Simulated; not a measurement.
## The alpha-In2Te3 ferroelectric layer monolayer under a gate

Wanted: Fermi level and gate voltage of the alpha-In2Te3 ferroelectric layer monolayer as it is charged.

Main program and level: unnamed code; plane-wave DFT, PBE-D3(BJ), built-in PAW, in the first sound run; inputs show where later runs differ.

## Step 1: Starting point

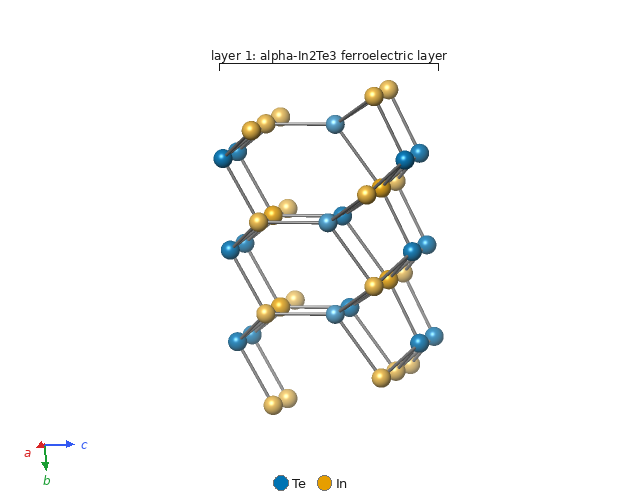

The cell as given, from the side, with the c axis across the page (tellurium blue, indium orange). 1×2×1 cells are drawn. Some periodic images of atoms are drawn too.

The cell holds 5 atoms: 3 Te and 2 In. Cell: a = 4.400 Å, b = 4.400 Å, c = 45.752 Å, α = 90.0°, β = 90.0°, γ = 120.0°. Vacuum lies along c.

## Step 2: Relaxation

The starting cell is a guess, so the in-plane lattice and the atoms are relaxed first, with the slab cut off from its images along the normal.

input.yaml

```yaml
crystal:
  lattice:
    - [4.4, 0.0, 0.0]
    - [-2.2, 3.8105117767, 0.0]
    - [0.0, 0.0, 45.7523847111]
  atoms:
    - { symbol: Te, position: [0.0, 0.0, 0.4196502569] }
    - { symbol: In, position: [0.3333333333, 0.6666666667, 0.4511199784] }
    - { symbol: Te, position: [0.3333333333, 0.6666666667, 0.5123189742] }
    - { symbol: In, position: [0.6666666667, 0.3333333333, 0.5530287628] }
    - { symbol: Te, position: [0.0, 0.0, 0.5803497431] }
  periodic: [true, true, false]
kpoints:
  mp_grid: { grid: [12, 12, 1] }
hamiltonian:
  xc: pbe
  dispersion: d3bj
scf:
  occupations: { method: fermi_dirac, width: 0.05 }
  convergence: { dr2_threshold: 1.0e-09 }
relax:
  f_tol: 0.004
  max_steps: 90
  cell: {}
output:
  write_potential: true
  write_density: true
  volumetric_format: npy
```

Launch:

```sh
$ dft run input.yaml --threads 4 --pin off --max-ram 16384MiB --backend cpu --events-out ev --progress --plain --runs-dir out
```

Numbers of over 12 decimals in the logs are rounded to 6 here.

Log:

```text
Warning: relax.cell: scf.convergence.dr2_threshold = 1e-9 eV is looser than the 1.66054889835e-10 eV advised for a relaxation that steers and ends on the stress (1e-10 eV for each atom of the cell: 5, times the square of relax.cell.stress_2d_tol = 0.05 N/m over 17.4 Å (the atoms' height at the walk's start and 5 Å past either face), 2.881e-2 GPa, over a crystal's default 0.05). What an SCF threshold leaves in a stress goes as its square root, and in the free energy as the threshold itself, and one threshold admits the most on a small cell: [figures from the program's tests cut] Set scf.convergence.dr2_threshold to 1.66054889835e-10 eV or tighter. [rest of the remark cut]
Engine: dft, aarch64-unknown-linux-gnu
Pseudopotentials: kind: paw
Pseudopotential: Te, paw, valence charge 16, recommended cutoff 420 eV (normal), Te.paw
Pseudopotential: In, paw, valence charge 13, recommended cutoff 420 eV (normal), In.paw
Functional definition: PBE
  parameter kappa = 0.804
  parameter beta = 0.066725
  exchange = pbe_x(kappa = kappa, mu = beta*pi^2/3)
  correlation = pbe_c(beta = beta)
Crystal: 5 atoms, lattice volume = 767.096 Å³
Basis set: ecut = 420 eV, 15135 PW (Γ), exchange–correlation on 60×60×640 points (8 copies of the dense FFT grid, shifted against one another)
Bands: 45, of which v1, the nominal top of the filled ones, is band 37 counted from 1 (36 counted from 0)
Symmetry: 6 space group operations
Space group: P3m1 (ITA 156), of the structure as read, at distance tolerance 9.2e-5 Å
k-points: 19 of 144 (time reversal used)
Non-local potential: Te, projectors of the file, l = 0: 2, l = 1: 2, l = 2: 2, l = 3: 2
Non-local potential: In, projectors of the file, l = 0: 2, l = 1: 2, l = 2: 2, l = 3: 2
PAW form: soft (Blöchl's): semilocal exchange-correlation on the pseudo side does not see the compensation charge
PAW one-centre angular grid: Te, 590 points (default); XC on 64 Gauss nodes
PAW one-centre angular grid: In, 590 points (default); XC on 64 Gauss nodes
Initial density: superposition of atomic densities (neutral atoms: chi_scale 0, normalization atom), corrected by the library's trained network
Initial wavefunctions: pseudopotential atomic-orbital guess
Functional: x = pbe(κ = 0.804, μ = 0.219515), c = pbe(β = 0.066725)
SCF iter   1: F=—  HF=-32138.142026 eV  |F-HF|=—  |Δ(HF+E_count)|=         —  Δρ=8.70e-4  dr2=6.58e-2  ethr=1.77e-3  ⟨swp⟩=13.3  Hψ=5094  notcnv=0  defer=22
preconditioner: auto → Resta (q_TF=auto, 1.848 Å⁻¹)  ε∞=1.5  [insulator: Δε(μ)=0.755 eV  Ē_g=12.727 eV  σ=0.050 eV  W_gap=1.00  n_scr=104 (ndim 8)  ℏωp=8.9 eV  f_vac=0.752  D(μ)=0.00/eV (n_scr^D=0)  ε∞_Penn≈1.5  vacuum switching on, ρ_ref=1.2e-2 e/Å³]
SCF iter   2: F=—  HF=-32138.176961 eV  |F-HF|=—  |Δ(HF+E_count)|=   3.49e-2  Δρ=1.62e-3  dr2=6.50e-1  ethr=8.89e-5  ⟨swp⟩=5.7  Hψ=2096  notcnv=0  defer=33
SCF iter   3: F=—  HF=-32138.133873 eV  |F-HF|=—  |Δ(HF+E_count)|=   4.31e-2  Δρ=4.46e-4  dr2=3.23e-2  ethr=8.89e-5  ⟨swp⟩=4.9  Hψ=1716  notcnv=0  defer=41
SCF iter   4: F=—  HF=-32138.131710 eV  |F-HF|=—  |Δ(HF+E_count)|=   2.16e-3  Δρ=2.32e-4  dr2=1.24e-3  ethr=4.36e-5  ⟨swp⟩=2.3  Hψ=1051  notcnv=0  defer=39
SCF iter   5: F=—  HF=-32138.131825 eV  |F-HF|=—  |Δ(HF+E_count)|=   1.15e-4  Δρ=1.07e-4  dr2=1.16e-4  ethr=1.67e-6  ⟨swp⟩=3.1  Hψ=1282  notcnv=0  defer=39
SCF iter   6: F=—  HF=-32138.131916 eV  |F-HF|=—  |Δ(HF+E_count)|=   9.06e-5  Δρ=3.97e-5  dr2=2.33e-5  ethr=1.56e-7  ⟨swp⟩=2.9  Hψ=1568  notcnv=0  defer=39
SCF iter   7: F=—  HF=-32138.131925 eV  |F-HF|=—  |Δ(HF+E_count)|=   9.77e-6  Δρ=1.35e-5  dr2=2.28e-6  ethr=3.15e-8  ⟨swp⟩=2.6  Hψ=1363  notcnv=0  defer=39
SCF iter   8: F=—  HF=-32138.132029 eV  |F-HF|=—  |Δ(HF+E_count)|=   1.03e-4  Δρ=4.56e-6  dr2=2.89e-7  ethr=3.08e-9  ⟨swp⟩=2.8  Hψ=1592  notcnv=0  defer=39
SCF iter   9: F=—  HF=-32138.132029 eV  |F-HF|=—  |Δ(HF+E_count)|=   1.92e-7  Δρ=1.97e-6  dr2=3.96e-8  ethr=3.90e-10  ⟨swp⟩=3.1  Hψ=1736  notcnv=0  defer=39
SCF iter  10: F=—  HF=-32138.132029 eV  |F-HF|=—  |Δ(HF+E_count)|=   9.97e-8  Δρ=5.96e-7  dr2=3.21e-9  ethr=5.35e-11  ⟨swp⟩=3.8  Hψ=1906  notcnv=0  defer=39
SCF iter  11: F=-32138.132029 eV  HF=-32138.132029 eV  |F-HF|=1.16e-9  |Δ(HF+E_count)|=   7.86e-9  Δρ=1.73e-7  dr2=7.86e-10  ethr=1.35e-12  ⟨swp⟩=11.1  Hψ=5666  notcnv=0
SCF 1 converged in 11 iterations: F = -32138.132029 eV  dr2 = 7.86e-10
  greatest PAW one-centre occupation: 0.998 electrons in one spin orbital (limit 2), on the Te atom at site 2 (counted from 0), in its partial waves of l = 2
relax step   1: F+E_penalty+E_count = -32138.13202894 eV  Δ(F+E_penalty+E_count) = +0.000e0 eV  max|allowed force component| = 1.133e0 eV/Å  Δτ_max = 0.0000 Å  P = -0.642 N/m  Ω = 767.096 Å³  fix = [c, alpha, beta]  reactions: c -0.000 N/m  (11 SCF iters, accepted)
Crystal: 5 atoms, lattice volume = 758.779 Å³
Basis set: ecut = 420 eV, 14955 PW (Γ), exchange–correlation on 60×60×640 points (8 copies of the dense FFT grid, shifted against one another)
Initial density: handed on by an earlier stage of this run
Initial wavefunctions: those handed on with the density
iter 1 solved again at ethr=8.98e-4 eV; its pass at ethr=3.10e-3 eV (dr2=6.65e-1 eV) is discarded
SCF iter   1: F=—  HF=-32138.292633 eV  |F-HF|=—  |Δ(HF+E_count)|=         —  Δρ=3.55e-3  dr2=6.70e-1  ethr=8.98e-4  ⟨swp⟩=2.4  Hψ=4889  notcnv=0
preconditioner: auto → Resta (q_TF=auto, 1.851 Å⁻¹)  ε∞=1.5  [insulator: Δε(μ)=0.673 eV  Ē_g=12.728 eV  σ=0.050 eV  W_gap=1.00  n_scr=92 (ndim 8)  ℏωp=8.9 eV  f_vac=0.751  D(μ)=0.01/eV (n_scr^D=0)  ε∞_Penn≈1.5  vacuum switching on, ρ_ref=1.2e-2 e/Å³]
SCF iter   2: F=—  HF=-32139.174711 eV  |F-HF|=—  |Δ(HF+E_count)|=   8.82e-1  Δρ=1.07e-2  dr2=4.25e1  ethr=8.98e-4  ⟨swp⟩=5.6  Hψ=2523  notcnv=0  defer=43  recentre
preconditioner: auto → LDOS  [metal: Δε(μ)=0.043 eV  Ē_g=12.451 eV  σ=0.050 eV  W_gap=0.21  n_scr=92 (ndim 8)  ℏωp=8.9 eV  f_vac=0.751  D(μ)=4.30/eV (n_scr^D=14)  β→1.0]
SCF iter   3: F=—  HF=-32138.270806 eV  |F-HF|=—  |Δ(HF+E_count)|=   9.04e-1  Δρ=2.92e-3  dr2=5.07e-1  ethr=8.98e-4  ⟨swp⟩=5.7  Hψ=1653  notcnv=0  defer=34
SCF iter   4: F=—  HF=-32138.235283 eV  |F-HF|=—  |Δ(HF+E_count)|=   3.55e-2  Δρ=2.30e-3  dr2=1.55e-1  ethr=6.85e-4  ⟨swp⟩=3.3  Hψ=1243  notcnv=0  defer=43
SCF iter   5: F=—  HF=-32138.213595 eV  |F-HF|=—  |Δ(HF+E_count)|=   2.17e-2  Δρ=8.39e-4  dr2=3.13e-2  ethr=2.10e-4  ⟨swp⟩=4.7  Hψ=1416  notcnv=0  defer=46
SCF iter   6: F=—  HF=-32138.214884 eV  |F-HF|=—  |Δ(HF+E_count)|=   1.29e-3  Δρ=4.49e-4  dr2=5.83e-2  ethr=4.23e-5  ⟨swp⟩=3.6  Hψ=1518  notcnv=0  defer=33
[...]
SCF iter  11: F=-32138.294531 eV  HF=-32138.294531 eV  |F-HF|=1.46e-11  |Δ(HF+E_count)|=   1.46e-9  Δρ=1.62e-7  dr2=3.38e-10  ethr=1.35e-12  ⟨swp⟩=11.3  Hψ=5752  notcnv=0
SCF 3 converged in 11 iterations: F = -32138.294531 eV  dr2 = 3.38e-10
relax step   3: F+E_penalty+E_count = -32138.29453068 eV  Δ(F+E_penalty+E_count) = -8.387e-2 eV  max|allowed force component| = 5.750e-2 eV/Å  Δτ_max = 0.1089 Å  P = -0.634 N/m  Ω = 754.720 Å³  energy of the carried Pulay correction = +5.324e-4 eV  fix = [c, alpha, beta]  reactions: c -0.000 N/m  (11 SCF iters, accepted)
[...]
relax step   4: F+E_penalty+E_count = -32138.29934919 eV  Δ(F+E_penalty+E_count) = -4.819e-3 eV  max|allowed force component| = 3.354e-2 eV/Å  Δτ_max = 0.0208 Å  P = -0.282 N/m  Ω = 747.162 Å³  energy of the carried Pulay correction = +8.647e-4 eV  fix = [c, alpha, beta]  reactions: c -0.000 N/m  (10 SCF iters, accepted)
[...]
relax step   5: F+E_penalty+E_count = -32138.30055202 eV  Δ(F+E_penalty+E_count) = -1.203e-3 eV  max|allowed force component| = 9.361e-3 eV/Å  Δτ_max = 0.0032 Å  P = +0.014 N/m  Ω = 742.337 Å³  energy of the carried Pulay correction = +1.080e-3 eV  fix = [c, alpha, beta]  reactions: c +0.000 N/m  (9 SCF iters, accepted)
[...]
relax step   6: F+E_penalty+E_count = -32138.30055725 eV  Δ(F+E_penalty+E_count) = -5.225e-6 eV  max|allowed force component| = 4.522e-3 eV/Å  Δτ_max = 0.0015 Å  P = +0.003 N/m  Ω = 742.390 Å³  energy of the carried Pulay correction = +1.077e-3 eV  fix = [c, alpha, beta]  reactions: c +0.000 N/m  (7 SCF iters, accepted)
[...]
relax step   7: F+E_penalty+E_count = -32138.30055779 eV  Δ(F+E_penalty+E_count) = -5.393e-7 eV  max|allowed force component| = 3.987e-4 eV/Å  Δτ_max = 0.0003 Å  P = +0.001 N/m  Ω = 742.402 Å³  energy of the carried Pulay correction = +1.077e-3 eV  fix = [c, alpha, beta]  reactions: c +0.000 N/m  (6 SCF iters, accepted)
Initial wavefunctions: pseudopotential atomic-orbital guess (no wavefunctions were taken with the density)
iter 1 solved again at ethr=1.39e-6 eV; its pass at ethr=3.10e-3 eV (dr2=1.03e-3 eV) is discarded
SCF iter   1: F=—  HF=-32138.299375 eV  |F-HF|=—  |Δ(HF+E_count)|=         —  Δρ=2.15e-5  dr2=6.47e-7  ethr=1.39e-6  ⟨swp⟩=4.7  Hψ=8037  notcnv=0
eigensolver tolerance schedule: the retry pair's looser diagonalisation over-reported the residual by 1591.83 of it (diagonalisation noise at 2.51 of the residual, at the tolerance the schedule requests for it); recorded, not acted on — ethr = c·dr2/N_el stays at c = 1.0e-1
preconditioner: auto → Resta (q_TF=auto, 1.858 Å⁻¹)  ε∞=1.5  [insulator: Δε(μ)=0.717 eV  Ē_g=12.780 eV  σ=0.050 eV  W_gap=1.00  n_scr=92 (ndim 8)  ℏωp=9.0 eV  f_vac=0.751  D(μ)=0.00/eV (n_scr^D=0)  ε∞_Penn≈1.5  vacuum switching on, ρ_ref=1.2e-2 e/Å³]
SCF iter   2: F=—  HF=-32138.299489 eV  |F-HF|=—  |Δ(HF+E_count)|=   1.14e-4  Δρ=9.92e-6  dr2=1.82e-7  ethr=8.74e-10  ⟨swp⟩=4.3  Hψ=2692  notcnv=0
SCF iter   3: F=—  HF=-32138.299489 eV  |F-HF|=—  |Δ(HF+E_count)|=   2.33e-7  Δρ=3.58e-6  dr2=5.56e-7  ethr=2.46e-10  ⟨swp⟩=3.4  Hψ=1647  notcnv=0
SCF iter   4: F=—  HF=-32138.299489 eV  |F-HF|=—  |Δ(HF+E_count)|=   5.31e-8  Δρ=2.84e-6  dr2=1.19e-6  ethr=2.46e-10  ⟨swp⟩=2.3  Hψ=1267  notcnv=0
SCF iter   5: F=—  HF=-32138.299489 eV  |F-HF|=—  |Δ(HF+E_count)|=   7.29e-8  Δρ=1.01e-6  dr2=3.31e-8  ethr=2.46e-10  ⟨swp⟩=2.2  Hψ=990  notcnv=0
SCF iter   6: F=—  HF=-32138.299489 eV  |F-HF|=—  |Δ(HF+E_count)|=   2.95e-9  Δρ=3.89e-7  dr2=1.35e-9  ethr=4.47e-11  ⟨swp⟩=2.4  Hψ=1221  notcnv=0
SCF iter   7: F=-32138.299489 eV  HF=-32138.299489 eV  |F-HF|=6.91e-11  |Δ(HF+E_count)|=  4.00e-10  Δρ=1.63e-7  dr2=2.36e-10  ethr=1.35e-12  ⟨swp⟩=14.1  Hψ=6183  notcnv=0
SCF 8 converged in 7 iterations: F = -32138.299489 eV  dr2 = 2.36e-10
relax step   8: F+E_penalty+E_count = -32138.29948942 eV  Δ(F+E_penalty+E_count) = +1.068e-3 eV  max|allowed force component| = 4.541e-4 eV/Å  Δτ_max = 0.0000 Å  P = -0.001 N/m  Ω = 742.402 Å³  fix = [c, alpha, beta]  reactions: c -0.000 N/m  stress off target by 6.56e-4 N/m on what of the cell is left free  SCF on the basis re-selected at this cell (its energy is not comparable with the rows above)  (7 SCF iters)
basis re-selected at this cell: Δ(F+E_penalty+E_count) = +1.068e-3 eV, ΔP = -0.001 N/m vs the last step (what re-selecting the basis moved, of the pressure what is left beyond the Pulay correction that the steps carried, after the strain that the cell walked since its last selection, with what the two solves' SCF thresholds leave and, on support functions, any second-order correction that the steps lacked; it is no m [...]
WARN: The input density's exchange-correlation potential varies sharply where the density is thin. Do not read a vacuum level from v_tot or v_xc, or from such a field of the output density. On a cell that repeats whose density bears no net charge and no dipole along the vacuum's axis use v_es (v_loc + v_h of the components); under efield.dipole_correction with no amplitude use v_es + v_field, which holds any external [...]
SCF converged after 7 iterations
Free energy (F): -32138.299489 eV
Harris-Foulkes:  -32138.299489 eV  (|F-HF|=6.91e-11)
Internal energy: -32138.299432 eV  (E = F + TS)
E sigma→0 (E₀):  -32138.299461 eV
Entropy (-TS):   -0.000058 eV (-0.012 meV/atom)
Fermi energy:    -4.622461 eV
--- Per-component energies (eV) ---
  E_band       = -1859.647560
  E_kinetic    = 1026.400982
  E_local      = -256793.772652  (includes V_loc(G=0)·N_el)
  E_nonlocal   = -195.007245
  E_hartree    = 128180.764443
  E_xc         = -801.683325
  E_vxc        = -508.629568  (∫ρ·V_xc dr)
  E_paw        = -22299.093351  (= ΣΔE_a)
  E_vpaw       = -1750.169366  (= ΣTr[D̂ρ^β])
  E_aug_tail   = -0.000520  (compensation charges beyond the density's cutoff)
  E_ewald      = 118745.503954
  E_disp       = -1.411719  (pairwise vdW)
  E_smearing   = -0.000058  (= −TS)
  E_closure    = -0.000000  (closes the sum)
  Σ components = -32138.299489   (vs F -32138.299489, Δ=0.00e0)
--- Forces (eV/Å), atoms counted from 1 ---
  atom   1  Te    -0.00000000    -0.00000000    -0.00000914
  atom   2  In     0.00000000     0.00000000     0.00024630
  atom   3  Te    -0.00000000    -0.00000000    -0.00045368
  atom   4  In     0.00000000     0.00000000     0.00001472
  atom   5  Te     0.00000000     0.00000000     0.00020404
  max |Σ_I F_I| component: 2.24e-6 eV/Å
--- 2D stress c σ (N/m, compression-positive) ---
       -0.000656      -0.000000      -0.000000
       -0.000000      -0.000656       0.000000
       -0.000000       0.000000      -0.000000
  P = ½ c Tr σ = -0.0007 N/m
--- Band table (eV; the first three rows and the last of 19) ---
  k-point 0: bands = [... 33 lower, -5.3817, -5.3817, -5.1394, -5.1394, -4.2993, -3.4906, -2.0191, -1.4097, ... 4 higher]
  k-point 1: bands = [... 33 lower, -5.8437, -5.5943, -5.3729, -5.0491, -3.9571, -3.1600, -1.7727, -1.6301, ... 4 higher]
  k-point 2: bands = [... 33 lower, -6.1906, -5.9446, -5.8138, -5.0160, -3.6219, -2.9349, -2.0622, -1.3133, ... 4 higher]
  k-point 18: bands = [... 33 lower, -7.4138, -7.1056, -6.7075, -5.5200, -3.5422, -3.3618, -1.8420, -1.0241, ... 4 higher]
  the weakly bound empty levels are not read free of the cell's end (no_gap_told)
--- Relaxed structure (7 steps of the walk, 7 accepted, 1 SCFs on fresh bases) ---
  F+E_penalty+E_count = -32138.29948942 eV   max|allowed force component| = 4.541e-4 eV/Å   (the final SCF, on the basis selected at the relaxed cell)
  cell:  # Å, volume = 742.4018 Å³
    - [4.328599, 0.0, 0]
    - [-2.164299, 3.748676, 0]
    - [0, 0, 45.7523847111]
  atoms:
    - { symbol: Te, position: [-1.3656693990059541e-17, -3.3306690739077814e-17, 0.421140] }
    - { symbol: In, position: [0.333333, 0.666667, 0.451369] }
    - { symbol: Te, position: [0.333333, 0.666667, 0.511129] }
    - { symbol: In, position: [0.666667, 0.333333, 0.550189] }
    - { symbol: Te, position: [-1.303973063153311e-17, -3.3306690739077814e-17, 0.582641] }
```

Wall time 2.8 min (4 threads of Arm Neoverse V1, shared host); peak memory 1.4 GiB.

Step by step:

| step | energy less that of the first step (eV) | largest force component (eV/Å) | volume (Å³) |
| --- | --- | --- | --- |
| 1 | 0.0000 | 1.1332 | 767.10 |
| 2 | -0.0786 | 0.8430 | 758.78 |
| 3 | -0.1625 | 0.0575 | 754.72 |
| 4 | -0.1673 | 0.0335 | 747.16 |
| 5 | -0.1685 | 0.0094 | 742.34 |
| 6 | -0.1685 | 0.0045 | 742.39 |
| 7 | -0.1685 | 0.0004 | 742.40 |
| 8* | -0.1675 | 0.0005 | 742.40 |

Relaxation steps marked * repeat the geometry before them on a plane-wave basis chosen anew for their cell, so energy and pressure can jump there.

Forces are held to the 6 operations that the run works with; a distortion that breaks them can't arise in this run.

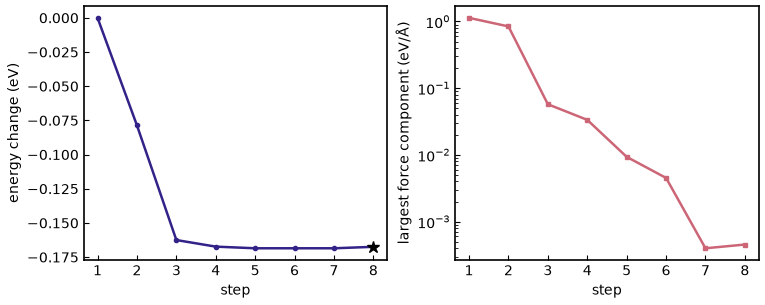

Energy and largest force along the relaxation. Stars mark steps on a basis chosen anew.

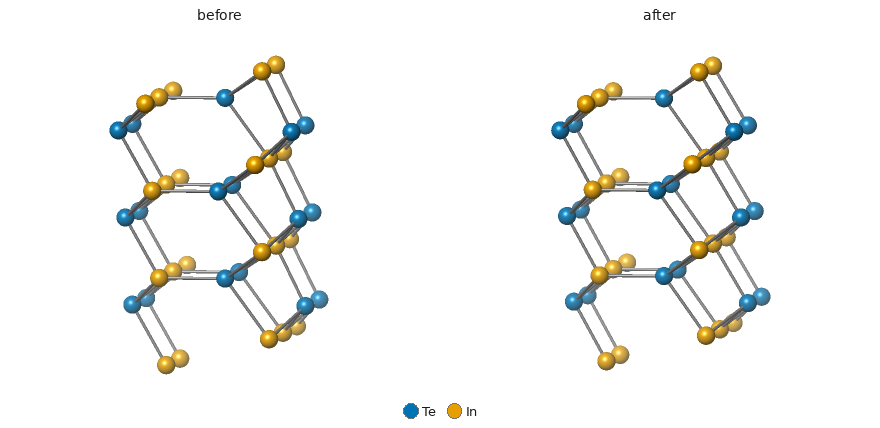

The structure before and after the relaxation, drawn at the same scale.

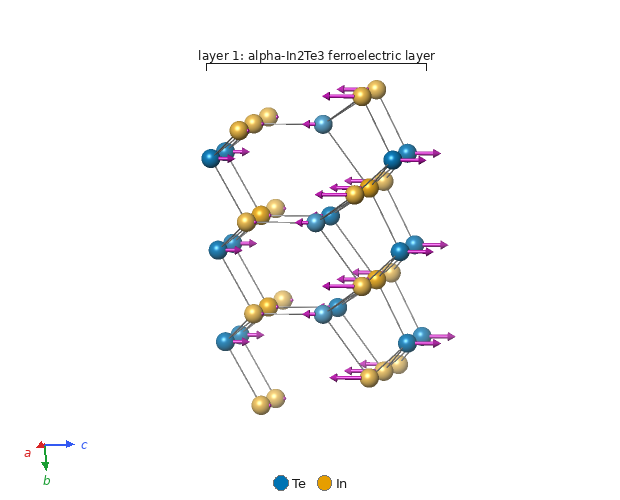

Displacements in the relaxation, exaggerated, measured against the changing cell; the longest in the cell stands for 0.13 Å. 1×2×1 cells are drawn. Some periodic images of atoms are drawn too.

| cell as run | before | after | change |
| --- | --- | --- | --- |
| a (Å) | 4.400 | 4.329 | -1.6 % |
| b (Å) | 4.400 | 4.329 | -1.6 % |

The atoms that moved most (Å, along periodic axes as changes of fractional coordinates times the final cell, across vacuum about the mean position):

| atom | dx | dy | dz | length |
| --- | --- | --- | --- | --- |
| In4 | 0.000 | 0.000 | -0.130 | 0.130 |
| Te5 | 0.000 | 0.000 | 0.105 | 0.105 |
| Te1 | 0.000 | 0.000 | 0.068 | 0.068 |
| Te3 | 0.000 | 0.000 | -0.054 | 0.054 |
| In2 | 0.000 | 0.000 | 0.011 | 0.011 |

Final coordinates:

```xyz
5
Lattice="4.3286 0.0000 0.0000 -2.1643 3.7487 0.0000 0.0000 0.0000 45.7524" Properties=species:S:1:pos:R:3
Te    0.0000    0.0000   19.2681
In    0.0000    2.4991   20.6512
Te    0.0000    2.4991   23.3854
In    2.1643    1.2496   25.1725
Te    0.0000    0.0000   26.6572
```

The lattice constant a goes from 4.400 to 4.329 Å.

(Continued in part 2 of 3.)

[Logs are printed without paths, hosts, clocks, repeated set-up lines and the standing remarks that a program may print on its own settings, such as how far it seeks lower states.]

[Hosts, paths, dates, database ids (printed as entryN), source tags and the programs' standing remarks are cut or masked in the printed files.]

[Maps of the electrostatic potential energy from the program leave out the sawtooth potential of an applied field or a dipole correction, so their vacuum need not be flat; planar profiles and work functions include it.]
